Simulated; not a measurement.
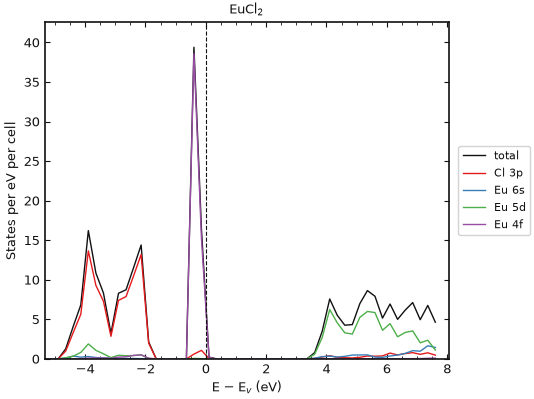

Density of states. Energies are counted from the top of the valence band. The partial curves are projected on Löwdin-orthogonalised atomic shells.

Calculation on EuCl2, space group Fm-3m (No. 225), 6 atoms in the cell; a = 4.82 Å, b = 4.82 Å, c = 6.82 Å, α = 90.00°, β = 90.00°, γ = 90.00°.

DFT with PBEsol, PAW plane waves, Ueff = 5.34 eV on Eu f, spin-polarised, 5×5×4 k mesh, 420 eV cutoff, Fermi-Dirac smearing of 0.063 eV.

Q: Metal or insulator, going by the density of states?

A: There is a gap; over the k points computed it is 3.32 eV.

Q: Where is the tallest peak in the window, and which states make it?

A: The tallest peak in the window is at −0.4 eV; by projected weight it is Eu 4f almost alone.

Q: What is the character of the states on either side of the gap?

A: By projected weight, the top eV of the valence band is Eu 4f almost alone; the bottom eV of the conduction band is Eu 5d (85 %).

The structure was built from a prototype or by substitution, so it need not be a known phase. Spin-orbit coupling is left out, which matters for Eu.

Run time: the run behind this (6 atoms in its input) needed 52 s of wall time on one thread (processor not recorded). Command: `dft run input.yaml --threads 1 --pin off --max-ram 2560MiB --backend cpu --events-out ev --progress --plain --runs-dir out`. The program was a development build.
